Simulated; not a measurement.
# Alloy of SnO2 and TiO2 (18 of 24 Sn sites exchanged), 72 atoms

Aim: relax the alloy cell and compare the gap by PBEsol, HSE06 and r²SCAN.

Program: an electronic-structure code, PAW, plane waves. These are calculated values, not measurements.

**1. Starting point**

72 atoms (6 Sn, 18 Ti, 48 O); a = 9.272 Å, b = 9.272 Å, c = 9.022 Å, α = 90.00°, β = 90.00°, γ = 90.00°. All atoms were shaken off their sites by about 0.02 Å along each axis.

The runs, in order: (2) PBEsol cell relaxation at the single k point (¼, ¼, ¼), on 7 threads of Arm Neoverse-V2; (3) HSE06 single point at the Γ point alone, on 7 threads of Arm Neoverse-V2; (4) r²SCAN single point at the Γ point alone, on 7 threads of Arm Neoverse-V2.

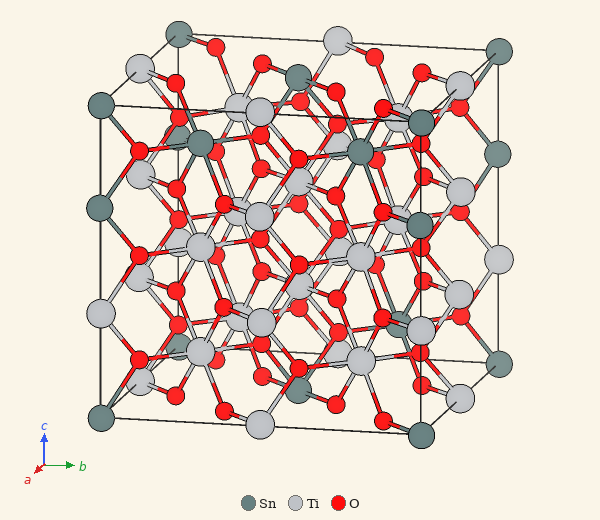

The starting cell, seen slightly off an axis (tin teal, titanium light grey, oxygen red). Atoms on faces are repeated.

**2. Relaxing cell and atoms with PBEsol**

in.yaml reads:

```yaml
crystal:
  lattice:
    - [9.271644, 0.000000, 0.000000]
    - [0.000000, 9.271644, 0.000000]
    - [0.000000, 0.000000, 9.021535]
  atoms:
    - { symbol: Sn, position: [0.000221, 0.002739, 0.997376] }
    - { symbol: Sn, position: [0.000124, 0.997953, 0.669042] }
    - { symbol: Sn, position: [0.498461, 0.496344, 0.999688] }
    - { symbol: Sn, position: [0.249566, 0.750130, 0.167227] }
    - { symbol: Sn, position: [0.748169, 0.251403, 0.833385] }
    - { symbol: Sn, position: [0.749351, 0.751538, 0.834074] }
    - { symbol: Ti, position: [0.999376, 0.001638, 0.331887] }
    - { symbol: Ti, position: [0.998672, 0.498550, 0.003703] }
    - { symbol: Ti, position: [0.001583, 0.503903, 0.331052] }
    - { symbol: Ti, position: [0.000265, 0.497368, 0.669392] }
    - { symbol: Ti, position: [0.500717, 0.002704, 0.001909] }
    - { symbol: Ti, position: [0.497066, 0.998340, 0.333475] }
    - { symbol: Ti, position: [0.497073, 0.003440, 0.661783] }
    - { symbol: Ti, position: [0.502590, 0.500171, 0.337371] }
    - { symbol: Ti, position: [0.499229, 0.497368, 0.667900] }
    - { symbol: Ti, position: [0.248683, 0.253455, 0.163263] }
    - { symbol: Ti, position: [0.249719, 0.247796, 0.501109] }
    - { symbol: Ti, position: [0.248100, 0.250802, 0.833649] }
    - { symbol: Ti, position: [0.251184, 0.746894, 0.501651] }
    - { symbol: Ti, position: [0.252232, 0.749411, 0.828908] }
    - { symbol: Ti, position: [0.747733, 0.251436, 0.166180] }
    - { symbol: Ti, position: [0.751228, 0.252953, 0.501965] }
    - { symbol: Ti, position: [0.747698, 0.752877, 0.164532] }
    - { symbol: Ti, position: [0.751101, 0.752729, 0.498157] }
    - { symbol: O, position: [0.151509, 0.154412, 0.998824] }
    - { symbol: O, position: [0.152182, 0.154625, 0.333048] }
    - { symbol: O, position: [0.150600, 0.153624, 0.665329] }
    - { symbol: O, position: [0.153390, 0.650523, 0.995088] }
    - { symbol: O, position: [0.152341, 0.652889, 0.331715] }
    - { symbol: O, position: [0.148614, 0.654771, 0.666801] }
    - { symbol: O, position: [0.655384, 0.151525, 0.998749] }
    - { symbol: O, position: [0.652231, 0.151987, 0.333795] }
    - { symbol: O, position: [0.655420, 0.154584, 0.661015] }
    - { symbol: O, position: [0.652762, 0.651681, 0.997712] }
    - { symbol: O, position: [0.650361, 0.653788, 0.335786] }
    - { symbol: O, position: [0.653485, 0.650811, 0.665224] }
    - { symbol: O, position: [0.345315, 0.346787, 0.000902] }
    - { symbol: O, position: [0.346072, 0.345213, 0.336336] }
    - { symbol: O, position: [0.348326, 0.343668, 0.665827] }
    - { symbol: O, position: [0.347292, 0.845466, 0.000048] }
    - { symbol: O, position: [0.346815, 0.849344, 0.333677] }
    - { symbol: O, position: [0.346284, 0.850265, 0.667656] }
    - { symbol: O, position: [0.850147, 0.350683, 0.005241] }
    - { symbol: O, position: [0.848304, 0.348309, 0.336727] }
    - { symbol: O, position: [0.850409, 0.350594, 0.666875] }
    - { symbol: O, position: [0.848565, 0.846888, 0.000773] }
    - { symbol: O, position: [0.849897, 0.845026, 0.330505] }
    - { symbol: O, position: [0.846766, 0.845217, 0.667961] }
    - { symbol: O, position: [0.097657, 0.401369, 0.166933] }
    - { symbol: O, position: [0.098653, 0.400866, 0.499828] }
    - { symbol: O, position: [0.098863, 0.405936, 0.826545] }
    - { symbol: O, position: [0.095143, 0.906043, 0.167985] }
    - { symbol: O, position: [0.100175, 0.905547, 0.502750] }
    - { symbol: O, position: [0.093678, 0.902420, 0.834684] }
    - { symbol: O, position: [0.595722, 0.405364, 0.166362] }
    - { symbol: O, position: [0.597983, 0.401477, 0.501257] }
    - { symbol: O, position: [0.600081, 0.403206, 0.833145] }
    - { symbol: O, position: [0.598937, 0.901337, 0.165899] }
    - { symbol: O, position: [0.594924, 0.902875, 0.500030] }
    - { symbol: O, position: [0.593818, 0.902519, 0.833396] }
    - { symbol: O, position: [0.401649, 0.097859, 0.164474] }
    - { symbol: O, position: [0.399692, 0.098571, 0.501270] }
    - { symbol: O, position: [0.400855, 0.101255, 0.828538] }
    - { symbol: O, position: [0.399955, 0.597524, 0.167837] }
    - { symbol: O, position: [0.403139, 0.599627, 0.498670] }
    - { symbol: O, position: [0.403893, 0.595241, 0.835175] }
    - { symbol: O, position: [0.903518, 0.098268, 0.167551] }
    - { symbol: O, position: [0.903550, 0.098130, 0.500895] }
    - { symbol: O, position: [0.902930, 0.098363, 0.835148] }
    - { symbol: O, position: [0.903688, 0.596547, 0.168133] }
    - { symbol: O, position: [0.903561, 0.597397, 0.498742] }
    - { symbol: O, position: [0.901084, 0.595509, 0.836563] }
  symmetry: { detect: false }
kpoints:
  mp_grid: { grid: [1, 1, 1], shift: [0.25, 0.25, 0.25] }
hamiltonian:
  xc: pbesol
scf:
  occupations: { method: fermi_dirac, width: 0.01 }
relax:
  f_tol: 0.03
  max_steps: 80
  escape_saddle: false
  adjacent_minimum: "off"
  cell: { fix: [alpha, beta, gamma] }
output:
  forces: true
  eigenvalues: true
  populations: true
```

The log of this run was not kept. Its report gave:

```csv
item,value
plane waves,15243
k points,1
bands,366
electrons,588
SCF iterations of the last step,5
free energy (eV),-107223.9865
E at zero smearing (eV),-107223.9865
Fermi energy (eV),10.047
largest force (eV/Å),0.008 on atom 69
pressure (GPa),-0.04
```

Wall time 2.9 min (7 threads of Arm Neoverse-V2, shared host); peak memory 2 GiB.

Recorded steps of the relaxation (solves on a freshly chosen basis count as rows, and their energies jump a little):

```csv
accepted step,energy change (eV),largest force component (eV/Å),SCF cycles,pressure (GPa)
1,0.000,2.384,12,1.91
2,-2.537,0.719,9,-0.56
3,-2.696,0.473,8,-0.45
4,-2.861,0.321,7,0.82
5,-2.910,0.289,8,0.25
6,-2.944,0.156,7,-0.49
7,-2.956,0.141,9,0.02
8,-2.972,0.111,8,0.00
9,-2.978,0.031,8,0.02
10,-2.979,0.010,8,0.00
11,-3.011,0.010,6,0.06
12,-3.009,0.007,8,-0.04
13,-3.011,0.007,5,-0.04
```

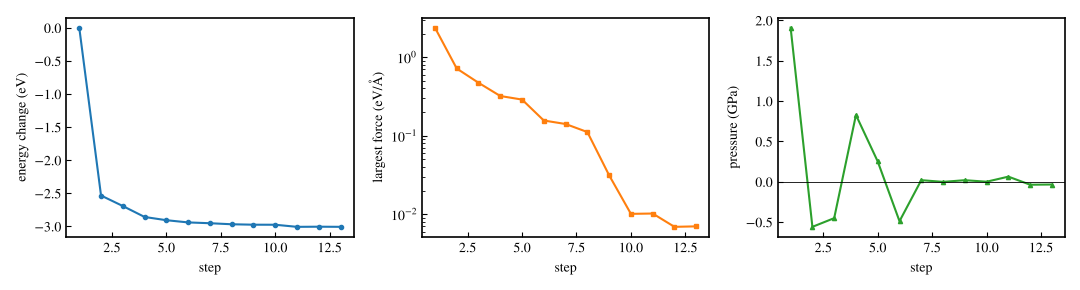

Energy, largest force component and pressure along the relaxation.

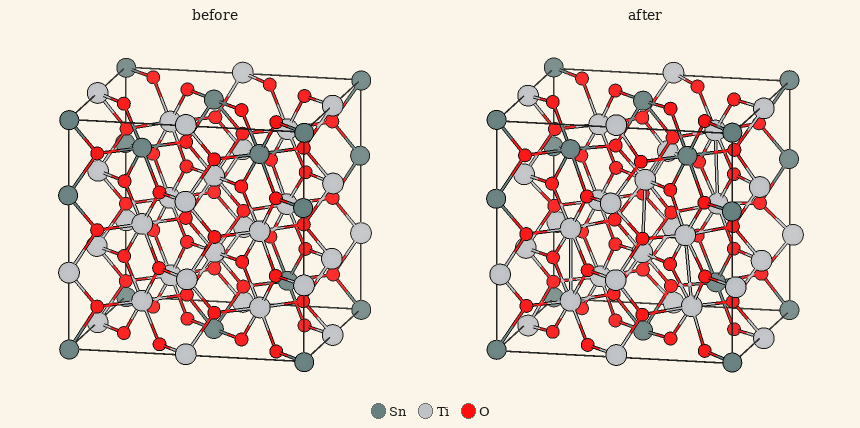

The cell before and after the relaxation.

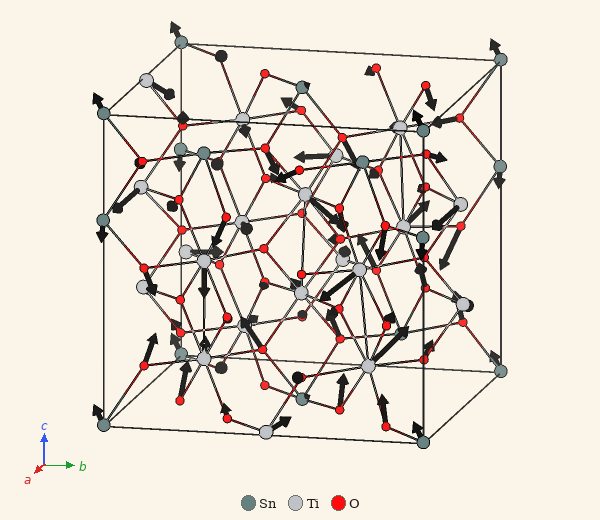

The relaxed cell; black arrows show the larger shifts of the atoms, drawn 10 times longer.

|  | before | after | change |
| --- | --- | --- | --- |
| a (Å) | 9.272 | 9.294 | +0.24 % |
| b (Å) | 9.272 | 9.299 | +0.30 % |
| c (Å) | 9.022 | 9.041 | +0.22 % |
| volume (Å³/atom) | 10.771 | 10.853 | +0.76 % |

Bond lengths by pair after relaxation (within a distance cut, which drops stretched bonds):

```csv
pair,count,mean (Å),spread (Å),least,most
O–Sn,36,2.050,0.018,2.017,2.080
O–Ti,108,1.969,0.074,1.832,2.244
```

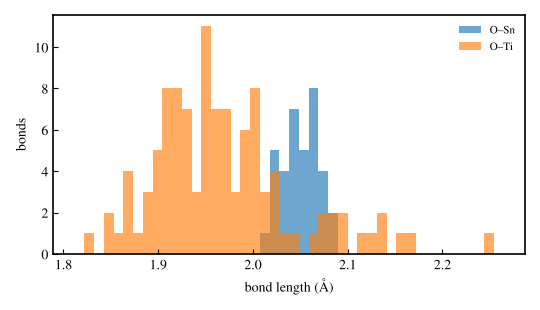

Spread of the bond lengths.

At the single k point (¼, ¼, ¼) the filled levels end at 8.877 eV and the empty ones begin at 11.217 eV, a spacing of 2.34 eV.

**3. Single point with HSE06**

in.yaml reads:

```yaml
crystal:
  lattice:
    - [9.293959, 0.000000, 0.000000]
    - [0.000000, 9.299459, 0.000000]
    - [0.000000, 0.000000, 9.041044]
  atoms:
    - { symbol: Sn, position: [0.000536, 0.999737, 0.004241] }
    - { symbol: Sn, position: [0.003319, 0.998448, 0.661824] }
    - { symbol: Sn, position: [0.498916, 0.499413, 0.001097] }
    - { symbol: Sn, position: [0.250302, 0.749021, 0.168167] }
    - { symbol: Sn, position: [0.747219, 0.251535, 0.833109] }
    - { symbol: Sn, position: [0.748774, 0.748652, 0.832361] }
    - { symbol: Ti, position: [0.004726, 0.015649, 0.333610] }
    - { symbol: Ti, position: [0.990975, 0.505326, 0.007272] }
    - { symbol: Ti, position: [0.005656, 0.506337, 0.336643] }
    - { symbol: Ti, position: [0.005424, 0.484982, 0.669008] }
    - { symbol: Ti, position: [0.486809, 0.008859, 0.993104] }
    - { symbol: Ti, position: [0.489931, 0.000010, 0.330777] }
    - { symbol: Ti, position: [0.513749, 0.998416, 0.656578] }
    - { symbol: Ti, position: [0.498265, 0.495924, 0.341008] }
    - { symbol: Ti, position: [0.502044, 0.509761, 0.658699] }
    - { symbol: Ti, position: [0.242117, 0.256672, 0.165041] }
    - { symbol: Ti, position: [0.260060, 0.252723, 0.500364] }
    - { symbol: Ti, position: [0.252062, 0.253239, 0.828036] }
    - { symbol: Ti, position: [0.248304, 0.755133, 0.510193] }
    - { symbol: Ti, position: [0.249159, 0.745284, 0.828089] }
    - { symbol: Ti, position: [0.743414, 0.251204, 0.172726] }
    - { symbol: Ti, position: [0.750782, 0.253155, 0.488812] }
    - { symbol: Ti, position: [0.736224, 0.763720, 0.175728] }
    - { symbol: Ti, position: [0.761167, 0.742142, 0.488983] }
    - { symbol: O, position: [0.156304, 0.157262, 0.000734] }
    - { symbol: O, position: [0.153070, 0.156481, 0.334601] }
    - { symbol: O, position: [0.159373, 0.155209, 0.665845] }
    - { symbol: O, position: [0.152607, 0.646634, 0.992146] }
    - { symbol: O, position: [0.151087, 0.646816, 0.343216] }
    - { symbol: O, position: [0.152676, 0.652965, 0.664710] }
    - { symbol: O, position: [0.646804, 0.152285, 0.010178] }
    - { symbol: O, position: [0.651061, 0.154453, 0.335202] }
    - { symbol: O, position: [0.650837, 0.150029, 0.655763] }
    - { symbol: O, position: [0.653175, 0.653447, 0.010116] }
    - { symbol: O, position: [0.653005, 0.651326, 0.333961] }
    - { symbol: O, position: [0.647876, 0.651274, 0.655536] }
    - { symbol: O, position: [0.343332, 0.344425, 0.000940] }
    - { symbol: O, position: [0.348946, 0.345434, 0.333927] }
    - { symbol: O, position: [0.346399, 0.347920, 0.665717] }
    - { symbol: O, position: [0.350436, 0.849373, 0.992131] }
    - { symbol: O, position: [0.352375, 0.848862, 0.343285] }
    - { symbol: O, position: [0.344277, 0.847254, 0.665314] }
    - { symbol: O, position: [0.849151, 0.349558, 0.010179] }
    - { symbol: O, position: [0.845101, 0.348260, 0.334270] }
    - { symbol: O, position: [0.852480, 0.346927, 0.656652] }
    - { symbol: O, position: [0.844965, 0.844940, 0.010769] }
    - { symbol: O, position: [0.844603, 0.846410, 0.333971] }
    - { symbol: O, position: [0.847040, 0.843545, 0.655816] }
    - { symbol: O, position: [0.099931, 0.402316, 0.169144] }
    - { symbol: O, position: [0.099288, 0.401619, 0.500464] }
    - { symbol: O, position: [0.097691, 0.399043, 0.829939] }
    - { symbol: O, position: [0.098012, 0.904357, 0.178966] }
    - { symbol: O, position: [0.102037, 0.899425, 0.487635] }
    - { symbol: O, position: [0.101015, 0.894729, 0.833695] }
    - { symbol: O, position: [0.598518, 0.399102, 0.177547] }
    - { symbol: O, position: [0.596143, 0.402771, 0.500611] }
    - { symbol: O, position: [0.596115, 0.406846, 0.823074] }
    - { symbol: O, position: [0.593837, 0.903232, 0.171451] }
    - { symbol: O, position: [0.595627, 0.904340, 0.499730] }
    - { symbol: O, position: [0.593641, 0.909851, 0.831391] }
    - { symbol: O, position: [0.398843, 0.094327, 0.168293] }
    - { symbol: O, position: [0.401930, 0.099097, 0.499275] }
    - { symbol: O, position: [0.403538, 0.102286, 0.834076] }
    - { symbol: O, position: [0.403182, 0.594520, 0.178293] }
    - { symbol: O, position: [0.401494, 0.595248, 0.497551] }
    - { symbol: O, position: [0.401547, 0.600859, 0.823498] }
    - { symbol: O, position: [0.899611, 0.101489, 0.177784] }
    - { symbol: O, position: [0.900476, 0.101362, 0.490642] }
    - { symbol: O, position: [0.899156, 0.095732, 0.832294] }
    - { symbol: O, position: [0.909329, 0.595558, 0.169037] }
    - { symbol: O, position: [0.903018, 0.594883, 0.498338] }
    - { symbol: O, position: [0.904871, 0.588454, 0.832926] }
kpoints:
  mp_grid: { grid: [1, 1, 1] }
hamiltonian:
  xc: hse06
scf:
  occupations: { method: fermi_dirac, width: 0.01 }
output:
  forces: true
  eigenvalues: true
  populations: true
  eigenstates: { kpoints: [[0, 0, 0]], e_range: [-6.0, 6.0], localisation: true }
```

Only the run's report was kept, not its log:

```csv
item,value
plane waves,15243
k points,1
bands,366
electrons,588
SCF iterations,26
outer exchange loops,3
free energy (eV),-108456.9456
E at zero smearing (eV),-108456.9456
Fermi energy (eV),9.957
largest force (eV/Å),0.340 on atom 53
```

Wall time 5.2 min (7 threads of Arm Neoverse-V2, shared host); peak memory 5.4 GiB.

At the Γ point alone the filled levels end at 8.136 eV and the empty ones begin at 11.777 eV, a spacing of 3.64 eV.

Frontier states and how far they spread:

```csv
level (eV),spin,filling,atoms sharing it,main element,its share,largest atom
0.00,both,2.00,45.3,O,0.98,–
3.64,both,0.00,15.3,Ti,0.74,Ti16 (0.12)
3.74,both,0.00,16.3,Ti,0.79,Ti9 (0.11)
3.87,both,0.00,15.3,Ti,0.77,Ti15 (0.15)
3.89,both,0.00,19.1,Ti,0.81,Ti16 (0.13)
3.90,both,0.00,16.3,Ti,0.81,Ti17 (0.16)
3.93,both,0.00,14.2,Ti,0.77,Ti20 (0.14)
3.97,both,0.00,17.7,Ti,0.81,Ti22 (0.10)
```

On these atoms HSE06 leaves forces up to 0.34 eV/Å (on O53), as they were relaxed at another level of theory (and may have been on other k points).

**4. r²SCAN single point**

in.yaml: that of step 3 with these lines changed.

```diff
@@ -81,3 +81,3 @@
 hamiltonian:
-  xc: hse06
+  xc: r2scan
 scf:
```

Only the run's report was kept, not its log:

```csv
item,value
plane waves,19773
k points,1
bands,366
electrons,588
SCF iterations,11
free energy (eV),-108688.3183
E at zero smearing (eV),-108688.3183
Fermi energy (eV),10.037
largest force (eV/Å),0.297 on atom 68
```

Run time: 26 s. Hardware: 7 threads of Arm Neoverse-V2, shared host; peak memory 3.3 GiB.

At the Γ point alone the filled levels end at 8.821 eV and the empty ones begin at 11.252 eV, a spacing of 2.43 eV.

The states next to the gap (eigenstates.tsv), from the top filled level:

```csv
level (eV),spin,filling,atoms sharing it,main element,its share,largest atom
0.00,both,2.00,45.7,O,0.98,–
2.43,both,0.00,14.1,Ti,0.76,Ti16 (0.13)
2.53,both,0.00,16.5,Ti,0.81,Ti9 (0.11)
2.65,both,0.00,11.1,Ti,0.78,Ti15 (0.20)
2.67,both,0.00,20.8,Ti,0.81,–
2.68,both,0.00,16.8,Ti,0.82,Ti17 (0.14)
2.70,both,0.00,20.0,Ti,0.78,Ti20 (0.11)
2.75,both,0.00,18.1,Ti,0.81,Ti22 (0.10)
```

On these atoms r²SCAN leaves forces up to 0.30 eV/Å (on O68), as they were relaxed at another level of theory (and may have been on other k points).

**5. Results**

```
             level                     time   k points  top filled to lowest empty (eV)
PBEsol, relaxation  2.9 min (7 CPU threads)  (¼, ¼, ¼)                             2.34
             HSE06  5.2 min (7 CPU threads)          Γ                             3.64
            r²SCAN     26 s (7 CPU threads)          Γ                             2.43
```

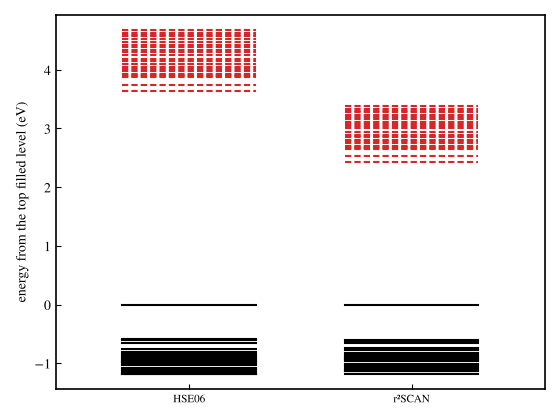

Levels near the gap by HSE06, r²SCAN: filled black, empty red and dashed.

```
     quantity                                                                      value
   relaxation                                          13 recorded steps, 3.01 eV gained
largest shift                                                              0.18 Å (Ti23)
 relaxed cell  a = 9.294 Å, b = 9.299 Å, c = 9.041 Å, α = 90.00°, β = 90.00°, γ = 90.00°
   mean bonds                                                   O–Sn 2.050, O–Ti 1.969 Å
```

**In words.** The relaxation lowers the energy by 3.01 eV; the largest shift is 0.18 Å (Ti23), while the volume changes by +0.8 %. The mean lengths of the listed bonds run from O–Ti 1.97 Å to O–Sn 2.05 Å. At the same k points, r²SCAN gives a spacing 1.21 eV smaller than the 3.64 eV of HSE06. The relaxation ran on other k points, so part of any difference from the later rows can come from the mesh. Exact exchange costs time: HSE06 ran about 12 times as long as r²SCAN on the same kind of device. With one k point the spacing samples only the states that fold onto it, so it can exceed the gap over the zone.
